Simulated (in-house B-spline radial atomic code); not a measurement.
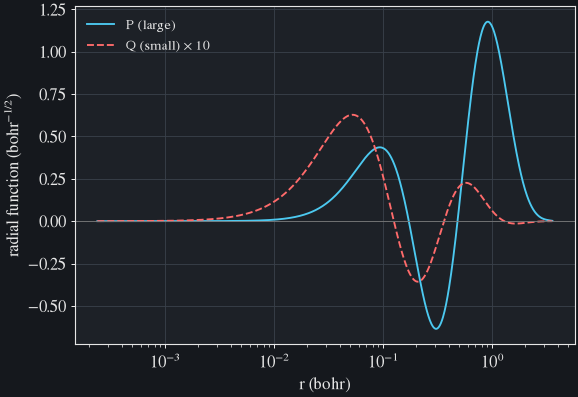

System: Po¹¹⁺ (Z = 84, 73 electrons), configuration [He] 2s2 2p5 3s2 3p6 3d10 4s2 4p6 4d10 4f14 5s2 5p6 5d6 (2p1/2: 1, 2p3/2: 4, 5d3/2: 2.4, 5d5/2: 3.6). All numbers are computed, not measured: Dirac-Hartree-Fock, average of configuration, Fermi nucleus, basis-set limit (an in-house B-spline radial code).

The plot shows the large and small radial components of the 5d3/2 spinor.

Q: Read the plot.

Answer: The spinor has κ = 2: the large component has l = 2 and 2 radial nodes (r = 0.172 and 0.480 bohr), the small one has l = 1. The small component carries 0.054 % of the norm; ⟨r⟩ = 0.994 bohr and the eigenvalue is −219.1 eV.

Timing: the run behind this took 1.1 s of wall time on one thread (processor not recorded).
